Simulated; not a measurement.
# 1T-SbTeI monolayer: how its atoms lie

1T-SbTeI monolayer; a = 4.240 Å in the plane. The atoms were relaxed with PBE with D3(BJ) dispersion.

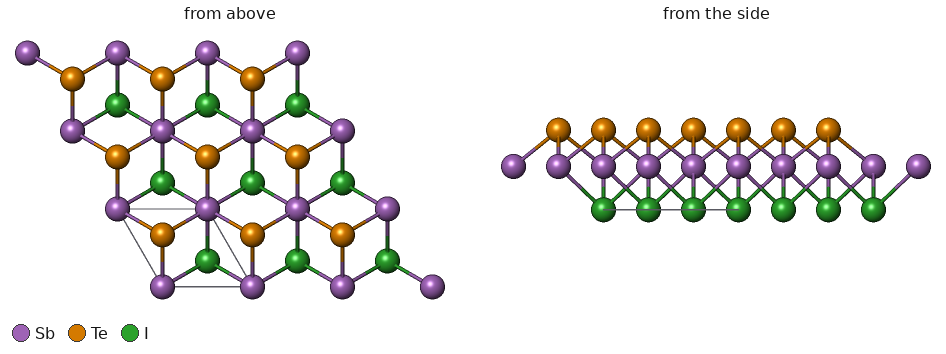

From bottom to top the planes hold I, Sb, Te, and the layer measures 3.75 Å from the lowest to the highest nuclei. Each Sb has three Te and three I neighbours, three at 2.99 Å and three at 3.19 Å, at the corners of a distorted octahedron. Around each Te lie three Sb, 2.99 Å away. Each I has three Sb neighbours, 3.19 Å away. Seen from above, the upper and lower neighbours of Sb show at different places, turned by about 60°, which tells the octahedron from a prism.

Run time: 33 s on 4 threads of Intel Xeon Platinum 8488C (Sapphire Rapids), shared host (relaxation of atoms, PBE-D3(BJ), SbTeI, 3 atoms, charge +0.233582, k-mesh 18×18×1, cutoff 420 eV).
